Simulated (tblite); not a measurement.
Run report: C$_{22}$H$_{10}$N$_{4}$, geometry relaxation (part 1 of 2)

System: C$_{22}$H$_{10}$N$_{4}$, SMILES c1cc2ccc3c4cnncc4c4ccc5nncc6c(c1)c2c3c4c56.
Method: GFN2-xTB geometry optimisation, gas phase (tblite 0.8.0).

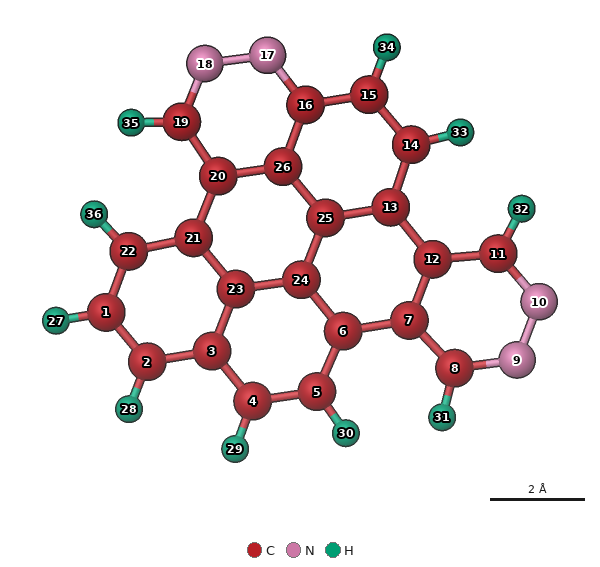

Figure 1. The structure as given in the input (ball-and-stick view, seen on its broad side; atoms are numbered from 1 in the order of the input).

Summary:

```json
{"quantity": "outcome", "value": "converged"}
{"quantity": "total energy", "value": "−1739.1186 eV"}
{"quantity": "HOMO", "value": "−9.66 eV"}
{"quantity": "LUMO", "value": "−8.74 eV"}
{"quantity": "point group", "value": "Cs"}
{"quantity": "dipole moment", "value": "5.40 D"}
{"quantity": "hardware", "value": "1 CPU thread, shared host"}
{"quantity": "peak memory", "value": "0.18 GiB"}
```

Input file:
```
{"job": {"kind": "relax", "xc": "GFN2-xTB", "basis": "xTB"}, "charge": 0, "multiplicity": 1}
C     -3.805000    -2.122600     0.063500
C     -2.714100    -2.958100    -0.007300
C     -1.413600    -2.430500    -0.027500
C     -0.329200    -3.282600    -0.100300
C      0.966500    -2.780200    -0.119700
C      1.231600    -1.393200    -0.090600
C      2.563800    -0.856600    -0.120500
C      3.732100    -1.640600    -0.181700
N      4.998600    -1.171900    -0.212700
N      5.184000     0.148100    -0.175000
C      4.103500     0.958100    -0.114800
C      2.763500     0.530500    -0.079600
C      1.640800     1.418900    -0.006900
C      1.775100     2.822700     0.026100
C      0.660200     3.668600     0.094700
C     -0.618500     3.155000     0.129200
N     -1.646300     4.009600     0.187300
N     -2.915300     3.542900     0.214800
C     -3.124300     2.216700     0.182900
C     -2.105200     1.254700     0.116700
C     -2.331700    -0.152100     0.078000
C     -3.621300    -0.740200     0.102500
C     -1.206200    -1.021000     0.015900
C      0.117300    -0.516700    -0.022200
C      0.329600     0.888800     0.017900
C     -0.800200     1.758000     0.086800
H     -4.813800    -2.533300     0.086200
H     -2.872900    -4.035800    -0.028100
H     -0.468600    -4.365500    -0.125900
H      1.768200    -3.512800    -0.171300
H      3.704200    -2.725600    -0.218100
H      4.382500     2.007600    -0.088600
H      2.743000     3.311000     0.008600
H      0.807500     4.740500     0.127900
H     -4.174300     1.959200     0.205600
H     -4.517900    -0.129500     0.150900
```

The first line tells a small driver script what to run in tblite; the rest is the geometry in Å.

Run as:
```bash
OMP_NUM_THREADS=1 python <driver script> task.json out
```

Log:
```
step      E/eV     max force
  0   -1738.66725    2.845
  1   -1739.03391    1.289
  2   -1739.06983    0.374
  3   -1739.08173    0.229
  4   -1739.09457    0.203
  5   -1739.10326    0.236
  6   -1739.10958    0.148
  7   -1739.11271    0.111
  8   -1739.11464    0.103
  9   -1739.11602    0.078
 10   -1739.11704    0.055
 11   -1739.11774    0.050
 12   -1739.11818    0.036
 13   -1739.11842    0.027
 14   -1739.11854    0.021
 15   -1739.11860    0.013
```

Trajectory as extended XYZ (Å, eV, eV/Å), 14 of the 16 frames kept, from step=0 to step=15:
```
36
Properties=species:S:1:pos:R:3:forces:R:3 step=0 energy=-1738.66725
C    -3.8050   -2.1226    0.0635    0.0490   0.1880  -0.0090
C    -2.7141   -2.9581   -0.0073   -0.4750  -0.0950   0.0990
C    -1.4136   -2.4305   -0.0275   -0.9510   0.5250   0.0020
C    -0.3292   -3.2826   -0.1003    2.2120  -0.4050  -0.0040
C     0.9665   -2.7802   -0.1197   -0.6720  -0.7170  -0.0640
C     1.2316   -1.3932   -0.0906   -0.4900  -0.3010   0.0370
C     2.5638   -0.8566   -0.1205    0.0570  -0.4550   0.0190
C     3.7321   -1.6406   -0.1817    1.8300   0.0840  -0.1120
N     4.9986   -1.1719   -0.2127   -1.9970   0.9690   0.1380
N     5.1840    0.1481   -0.1750   -2.0160  -0.2440   0.0230
C     4.1035    0.9581   -0.1148    1.8030  -0.7230  -0.0460
C     2.7635    0.5305   -0.0796    0.2350   0.3850  -0.0010
C     1.6408    1.4189   -0.0069   -0.4450   0.2760  -0.0510
C     1.7751    2.8227    0.0261   -1.1050   1.3460   0.1290
C     0.6602    3.6686    0.0947    2.8300  -0.2870  -0.0820
C    -0.6185    3.1550    0.1292   -1.5070   0.1710   0.0080
N    -1.6463    4.0096    0.1873   -2.4220  -0.8720   0.0720
N    -2.9153    3.5429    0.2148    2.5000  -0.5410  -0.0920
C    -3.1243    2.2167    0.1829    0.1020   1.3450   0.0120
C    -2.1052    1.2547    0.1167   -0.5270   0.5410   0.0310
C    -2.3317   -0.1521    0.0780   -0.9380  -1.3360   0.0160
C    -3.6213   -0.7402    0.1025    0.4860   0.3230  -0.0120
C    -1.2062   -1.0210    0.0159   -0.1930  -0.2090  -0.0760
C     0.1173   -0.5167   -0.0222    0.3670  -0.2130   0.0220
C     0.3296    0.8888    0.0179    0.2160   0.2940   0.0120
C    -0.8002    1.7580    0.0868    0.6730  -0.8310  -0.0260
H    -4.8138   -2.5333    0.0862    0.3030   0.1590  -0.0100
H    -2.8729   -4.0358   -0.0281    0.2040   0.2860  -0.0300
H    -0.4686   -4.3655   -0.1259   -0.0450   0.4250  -0.0040
H     1.7682   -3.5128   -0.1713   -0.0660   0.3510   0.0170
H     3.7042   -2.7256   -0.2181   -0.0960   0.2040   0.0160
H     4.3825    2.0076   -0.0886   -0.1340  -0.2040  -0.0050
H     2.7430    3.3110    0.0086   -0.1050  -0.2870  -0.0150
H     0.8075    4.7405    0.1279   -0.0910  -0.1370  -0.0180
H    -4.1743    1.9592    0.2056    0.0920  -0.0400   0.0080
H    -4.5179   -0.1295    0.1509    0.3180   0.0260  -0.0050
36
Properties=species:S:1:pos:R:3:forces:R:3 step=1 energy=-1739.03391
C    -3.8043   -2.1199    0.0633   -0.0670   0.2070   0.0010
C    -2.7209   -2.9595   -0.0059   -0.1600   0.0750   0.0730
C    -1.4272   -2.4230   -0.0274    0.3910  -0.3960  -0.0660
C    -0.2976   -3.2884   -0.1004   -0.5730   0.0620   0.0830
C     0.9569   -2.7905   -0.1207    0.6290  -0.1640  -0.0680
C     1.2246   -1.3975   -0.0900    0.0330  -0.0890   0.0210
C     2.5646   -0.8631   -0.1203   -0.0280   0.0140   0.0280
C     3.7582   -1.6394   -0.1833   -0.3720  -0.2330  -0.0290
N     4.9701   -1.1581   -0.2107   -0.2820   0.0650   0.0330
N     5.1552    0.1446   -0.1747   -0.1980   0.0690  -0.0120
C     4.1292    0.9477   -0.1154   -0.2240   0.3260   0.0430
C     2.7669    0.5360   -0.0797   -0.0280  -0.0180  -0.0040
C     1.6344    1.4228   -0.0077    0.0600   0.2240  -0.0530
C     1.7594    2.8419    0.0279    0.8700  -0.2230  -0.0040
C     0.7007    3.6645    0.0936   -1.1650   0.5430   0.0890
C    -0.6400    3.1574    0.1293    0.6060  -0.0130  -0.0640
N    -1.6809    3.9971    0.1883    0.2940  -0.0800   0.0000
N    -2.8796    3.5352    0.2135   -0.2090   0.0100   0.0120
C    -3.1228    2.2359    0.1831    0.1060  -0.3040  -0.0340
C    -2.1127    1.2624    0.1171   -0.3390  -0.1940   0.0050
C    -2.3451   -0.1712    0.0782    0.0300   0.1330   0.0200
C    -3.6144   -0.7356    0.1023   -0.3280  -0.2070   0.0000
C    -1.2090   -1.0240    0.0148   -0.1920  -0.1930  -0.0600
C     0.1226   -0.5197   -0.0219    0.1100  -0.0180   0.0280
C     0.3327    0.8930    0.0181    0.4580  -0.3750  -0.0200
C    -0.7906    1.7461    0.0864   -0.3480   0.2730   0.0380
H    -4.8094   -2.5310    0.0860    0.1840   0.1520  -0.0060
H    -2.8700   -4.0317   -0.0285    0.1360   0.0940  -0.0270
H    -0.4692   -4.3594   -0.1260    0.0250   0.1780  -0.0070
H     1.7672   -3.5078   -0.1711    0.0730   0.2340   0.0060
H     3.7028   -2.7227   -0.2179    0.0330   0.1280   0.0080
H     4.3806    2.0047   -0.0887   -0.0030  -0.1870  -0.0090
H     2.7415    3.3069    0.0084   -0.1020  -0.2720  -0.0120
H     0.8062    4.7385    0.1277    0.0620  -0.0240  -0.0170
H    -4.1730    1.9586    0.2057    0.2120   0.1410   0.0080
H    -4.5134   -0.1292    0.1508    0.3060   0.0620  -0.0040
36
Properties=species:S:1:pos:R:3:forces:R:3 step=2 energy=-1739.06983
C    -3.8051   -2.1172    0.0633   -0.0250   0.0240  -0.0030
C    -2.7232   -2.9586   -0.0049    0.0020   0.0960   0.0550
C    -1.4232   -2.4274   -0.0283   -0.0100  -0.1640  -0.0330
C    -0.3028   -3.2880   -0.0994    0.1360   0.0740   0.0450
C     0.9640   -2.7931   -0.1216   -0.0440  -0.0360  -0.0330
C     1.2246   -1.3989   -0.0898    0.0660  -0.1610   0.0130
C     2.5643   -0.8633   -0.1199   -0.0390   0.0510   0.0240
C     3.7552   -1.6422   -0.1837   -0.3590  -0.0340  -0.0120
N     4.9650   -1.1565   -0.2102   -0.1970   0.0360   0.0200
N     5.1511    0.1453   -0.1748   -0.1360   0.0470  -0.0070
C     4.1280    0.9511   -0.1149   -0.3080   0.1320   0.0320
C     2.7667    0.5361   -0.0797   -0.0050  -0.0250  -0.0040
C     1.6348    1.4258   -0.0083    0.1880   0.1610  -0.0460
C     1.7691    2.8403    0.0280   -0.2970   0.2230   0.0450
C     0.6887    3.6710    0.0946    0.0940  -0.1460   0.0140
C    -0.6338    3.1574    0.1286    0.1190  -0.0740  -0.0380
N    -1.6793    3.9954    0.1884    0.1180  -0.0530   0.0040
N    -2.8801    3.5349    0.2136   -0.0020  -0.0080   0.0050
C    -3.1215    2.2333    0.1827    0.0000  -0.1490  -0.0230
C    -2.1173    1.2605    0.1172   -0.0670  -0.1250  -0.0010
C    -2.3455   -0.1707    0.0785   -0.0830  -0.0710   0.0100
C    -3.6180   -0.7379    0.1023   -0.0340   0.0010  -0.0020
C    -1.2115   -1.0266    0.0140   -0.0040  -0.0710  -0.0520
C     0.1242   -0.5201   -0.0215   -0.0470  -0.1470   0.0230
C     0.3385    0.8886    0.0179   -0.0530   0.0050   0.0100
C    -0.7943    1.7488    0.0868    0.0270  -0.1180   0.0050
H    -4.8069   -2.5290    0.0859    0.0920   0.1140  -0.0040
H    -2.8681   -4.0303   -0.0289    0.0950   0.0620  -0.0220
H    -0.4690   -4.3569   -0.1261   -0.0050   0.0800  -0.0060
H     1.7681   -3.5046   -0.1710    0.2430   0.0520  -0.0070
H     3.7031   -2.7209   -0.2178    0.0190  -0.0110   0.0020
H     4.3805    2.0022   -0.0888    0.0270  -0.0250  -0.0040
H     2.7402    3.3033    0.0082    0.1630  -0.1220  -0.0140
H     0.8069    4.7381    0.1274    0.0280   0.1450  -0.0070
H    -4.1703    1.9603    0.2059    0.1270   0.1120   0.0090
H    -4.5094   -0.1284    0.1508    0.1690   0.1230   0.0020
36
Properties=species:S:1:pos:R:3:forces:R:3 step=3 energy=-1739.08173
C    -3.8056   -2.1162    0.0633    0.0260   0.0080  -0.0010
C    -2.7238   -2.9570   -0.0038    0.0280   0.0150   0.0350
C    -1.4224   -2.4310   -0.0289   -0.0600   0.0280  -0.0130
C    -0.3018   -3.2868   -0.0985    0.1420  -0.0390   0.0240
C     0.9651   -2.7943   -0.1223    0.0090  -0.0270  -0.0220
C     1.2255   -1.4017   -0.0895   -0.0040  -0.0510   0.0140
C     2.5636   -0.8626   -0.1195   -0.1180  -0.0020   0.0180
C     3.7491   -1.6434   -0.1840   -0.1590   0.0570  -0.0050
N     4.9606   -1.1555   -0.2097   -0.2230   0.0500   0.0130
N     5.1479    0.1461   -0.1749   -0.2030   0.0260   0.0030
C     4.1231    0.9539   -0.1143   -0.1300  -0.0140   0.0140
C     2.7666    0.5358   -0.0798   -0.0740   0.0650   0.0020
C     1.6377    1.4290   -0.0092   -0.0260   0.0400  -0.0270
C     1.7669    2.8434    0.0287   -0.0820   0.0990   0.0240
C     0.6874    3.6703    0.0951    0.1430   0.0760   0.0130
C    -0.6306    3.1563    0.1278   -0.0920  -0.1220  -0.0210
N    -1.6773    3.9941    0.1885    0.0290  -0.0750   0.0020
N    -2.8801    3.5346    0.2137    0.1170  -0.0750  -0.0010
C    -3.1211    2.2305    0.1822    0.0450   0.0200  -0.0150
C    -2.1195    1.2582    0.1172    0.0610  -0.0820  -0.0030
C    -2.3470   -0.1717    0.0787   -0.0270  -0.1270  -0.0010
C    -3.6194   -0.7384    0.1023    0.0470   0.0300  -0.0030
C    -1.2122   -1.0283    0.0130    0.0010  -0.0680  -0.0390
C     0.1239   -0.5224   -0.0211   -0.0180  -0.1090   0.0140
C     0.3391    0.8877    0.0180   -0.0050   0.0370   0.0080
C    -0.7948    1.7476    0.0870    0.0550  -0.1560  -0.0030
H    -4.8049   -2.5268    0.0859    0.0080   0.0710  -0.0030
H    -2.8662   -4.0290   -0.0293    0.0700   0.0570  -0.0160
H    -0.4690   -4.3550   -0.1262    0.0010   0.0500  -0.0030
H     1.7719   -3.5030   -0.1711    0.2140   0.0370  -0.0090
H     3.7035   -2.7206   -0.2177   -0.0070  -0.0590   0.0000
H     4.3808    2.0012   -0.0889    0.0180   0.0530  -0.0010
H     2.7423    3.3006    0.0080    0.1060  -0.1000  -0.0090
H     0.8075    4.7402    0.1273    0.0010   0.0560  -0.0070
H    -4.1677    1.9624    0.2060    0.0220   0.0730   0.0090
H    -4.5058   -0.1263    0.1508    0.0860   0.1530   0.0060
36
Properties=species:S:1:pos:R:3:forces:R:3 step=5 energy=-1739.10326
C    -3.8047   -2.1135    0.0633    0.0180  -0.0130   0.0080
C    -2.7237   -2.9540   -0.0002    0.0780  -0.0430  -0.0210
C    -1.4216   -2.4354   -0.0307    0.0530   0.0940   0.0210
C    -0.2954   -3.2869   -0.0956    0.0230  -0.0700  -0.0240
C     0.9714   -2.7996   -0.1248    0.0600  -0.0080   0.0150
C     1.2247   -1.4074   -0.0881   -0.1210   0.0720   0.0050
C     2.5543   -0.8605   -0.1176   -0.1220   0.0240   0.0010
C     3.7313   -1.6437   -0.1847    0.0260   0.0400   0.0190
N     4.9399   -1.1504   -0.2084   -0.0370  -0.0380  -0.0180
N     5.1301    0.1481   -0.1748   -0.0690   0.0090   0.0180
C     4.1094    0.9595   -0.1126    0.0150  -0.0230  -0.0130
C     2.7596    0.5390   -0.0797   -0.1510   0.0730   0.0070
C     1.6373    1.4359   -0.0119   -0.2220  -0.0740   0.0270
C     1.7653    2.8516    0.0308    0.1150  -0.1010  -0.0200
C     0.6880    3.6758    0.0968    0.0400   0.0550  -0.0070
C    -0.6281    3.1481    0.1253   -0.0130  -0.0440   0.0130
N    -1.6715    3.9871    0.1886    0.0310  -0.0320  -0.0070
N    -2.8737    3.5295    0.2138    0.0650  -0.0510  -0.0010
C    -3.1162    2.2266    0.1806    0.0490   0.0120   0.0010
C    -2.1197    1.2494    0.1171    0.1410   0.0000  -0.0050
C    -2.3482   -0.1796    0.0788    0.1170  -0.0020  -0.0220
C    -3.6201   -0.7381    0.1021    0.0700   0.0450   0.0010
C    -1.2135   -1.0349    0.0093    0.0720   0.0390   0.0110
C     0.1236   -0.5299   -0.0197   -0.0170   0.0610  -0.0100
C     0.3421    0.8842    0.0184   -0.0480  -0.0590   0.0000
C    -0.7938    1.7382    0.0871    0.0440  -0.0270  -0.0140
H    -4.8020   -2.5191    0.0856   -0.1020  -0.0100   0.0000
H    -2.8590   -4.0239   -0.0309   -0.0020  -0.0440   0.0020
H    -0.4687   -4.3502   -0.1265    0.0090  -0.1010   0.0040
H     1.7903   -3.4971   -0.1718    0.0910   0.0170  -0.0120
H     3.7030   -2.7225   -0.2176   -0.0730  -0.0140   0.0000
H     4.3817    2.0023   -0.0891   -0.0390   0.0900   0.0040
H     2.7508    3.2894    0.0071    0.0260  -0.0250   0.0040
H     0.8082    4.7469    0.1266   -0.0500   0.0060   0.0040
H    -4.1630    1.9702    0.2068   -0.0640   0.0110   0.0030
H    -4.4947   -0.1132    0.1512   -0.0140   0.1280   0.0080
36
Properties=species:S:1:pos:R:3:forces:R:3 step=6 energy=-1739.10958
C    -3.8041   -2.1128    0.0635    0.0190  -0.0010   0.0090
C    -2.7216   -2.9536    0.0008    0.0300  -0.0120  -0.0320
C    -1.4197   -2.4356   -0.0310    0.0940   0.0240   0.0230
C    -0.2922   -3.2882   -0.0950   -0.0030  -0.0710  -0.0340
C     0.9750   -2.8019   -0.1254    0.0370  -0.0060   0.0250
C     1.2216   -1.4083   -0.0874   -0.0670   0.0430  -0.0030
C     2.5478   -0.8587   -0.1169   -0.0520   0.0350  -0.0040
C     3.7239   -1.6432   -0.1845    0.0290   0.0110   0.0210
N     4.9311   -1.1494   -0.2083    0.0280  -0.0240  -0.0200
N     5.1218    0.1491   -0.1744   -0.0130  -0.0100   0.0160
C     4.1034    0.9618   -0.1122    0.0070   0.0170  -0.0140
C     2.7531    0.5416   -0.0795   -0.0860   0.0150   0.0030
C     1.6325    1.4373   -0.0124   -0.1330  -0.0550   0.0350
C     1.7662    2.8530    0.0312    0.0780  -0.0960  -0.0250
C     0.6893    3.6780    0.0972    0.0250  -0.0030  -0.0150
C    -0.6266    3.1440    0.1246    0.0700   0.0220   0.0190
N    -1.6679    3.9837    0.1885    0.0230  -0.0210  -0.0070
N    -2.8701    3.5265    0.2139    0.0400  -0.0310  -0.0020
C    -3.1132    2.2246    0.1799    0.0240  -0.0200   0.0080
C    -2.1166    1.2457    0.1169    0.0480   0.0420  -0.0060
C    -2.3459   -0.1825    0.0783    0.0910   0.0510  -0.0210
C    -3.6188   -0.7369    0.1021    0.0310   0.0270   0.0030
C    -1.2121   -1.0365    0.0081    0.0360   0.0350   0.0260
C     0.1228   -0.5314   -0.0193   -0.0150   0.0610  -0.0170
C     0.3416    0.8812    0.0185   -0.0660  -0.0320  -0.0030
C    -0.7923    1.7338    0.0868    0.0140   0.0650  -0.0110
H    -4.8032   -2.5162    0.0855   -0.0680  -0.0160   0.0000
H    -2.8560   -4.0231   -0.0315   -0.0120  -0.0600   0.0070
H    -0.4684   -4.3509   -0.1266    0.0160  -0.1090   0.0060
H     1.8002   -3.4943   -0.1723    0.0190   0.0340  -0.0100
H     3.7011   -2.7235   -0.2175   -0.0960   0.0340   0.0020
H     4.3812    2.0048   -0.0890   -0.0700   0.0430   0.0040
H     2.7552    3.2844    0.0068   -0.0100  -0.0170   0.0080
H     0.8074    4.7502    0.1265   -0.0590  -0.0300   0.0060
H    -4.1623    1.9737    0.2072   -0.0260  -0.0070  -0.0010
H    -4.4904   -0.1048    0.1516    0.0190   0.0640   0.0040
36
Properties=species:S:1:pos:R:3:forces:R:3 step=7 energy=-1739.11271
C    -3.8034   -2.1126    0.0637   -0.0100   0.0160   0.0070
C    -2.7202   -2.9535    0.0007    0.0280  -0.0060  -0.0290
C    -1.4172   -2.4353   -0.0307    0.0480  -0.0390   0.0170
C    -0.2904   -3.2900   -0.0954    0.0040  -0.0610  -0.0280
C     0.9770   -2.8031   -0.1252    0.0020   0.0060   0.0220
C     1.2191   -1.4082   -0.0872   -0.0130   0.0030  -0.0060
C     2.5437   -0.8570   -0.1166    0.0140   0.0010  -0.0040
C     3.7205   -1.6428   -0.1840    0.0030   0.0210   0.0150
N     4.9274   -1.1493   -0.2086    0.0260  -0.0170  -0.0130
N     5.1175    0.1494   -0.1739   -0.0010   0.0170   0.0100
C     4.1003    0.9633   -0.1123   -0.0200   0.0010  -0.0090
C     2.7485    0.5430   -0.0794   -0.0060   0.0000   0.0000
C     1.6282    1.4370   -0.0120   -0.0300  -0.0240   0.0280
C     1.7673    2.8523    0.0310    0.0330  -0.0680  -0.0190
C     0.6911    3.6785    0.0971    0.0150  -0.0210  -0.0150
C    -0.6246    3.1424    0.1246    0.0870   0.0450   0.0160
N    -1.6657    3.9816    0.1883    0.0250   0.0000  -0.0050
N    -2.8676    3.5244    0.2139    0.0220  -0.0090  -0.0020
C    -3.1114    2.2232    0.1797   -0.0160  -0.0270   0.0110
C    -2.1143    1.2447    0.1167   -0.0040   0.0450  -0.0080
C    -2.3432   -0.1830    0.0777    0.0110   0.0500  -0.0130
C    -3.6177   -0.7358    0.1021    0.0330   0.0160   0.0020
C    -1.2108   -1.0366    0.0079    0.0130   0.0050   0.0250
C     0.1220   -0.5312   -0.0195   -0.0150   0.0190  -0.0160
C     0.3399    0.8794    0.0186   -0.0500   0.0140  -0.0030
C    -0.7911    1.7328    0.0865   -0.0170   0.0910  -0.0040
H    -4.8049   -2.5150    0.0854   -0.0030   0.0000  -0.0010
H    -2.8548   -4.0237   -0.0317   -0.0090  -0.0320   0.0080
H    -0.4680   -4.3532   -0.1265    0.0220  -0.0840   0.0050
H     1.8054   -3.4924   -0.1728   -0.0090   0.0380  -0.0070
H     3.6983   -2.7233   -0.2175   -0.1000   0.0470   0.0030
H     4.3796    2.0068   -0.0890   -0.0780   0.0130   0.0040
H     2.7573    3.2816    0.0068   -0.0210  -0.0240   0.0070
H     0.8058    4.7514    0.1265   -0.0490  -0.0440   0.0050
H    -4.1624    1.9753    0.2074    0.0150  -0.0120  -0.0030
H    -4.4878   -0.0996    0.1518    0.0480   0.0210   0.0020
```

The GFN2-xTB geometry optimisation behind this (36 atoms in its input) took 0.35 s on one thread of Arm Neoverse V2. The machine was shared with other jobs, which can slow a run.
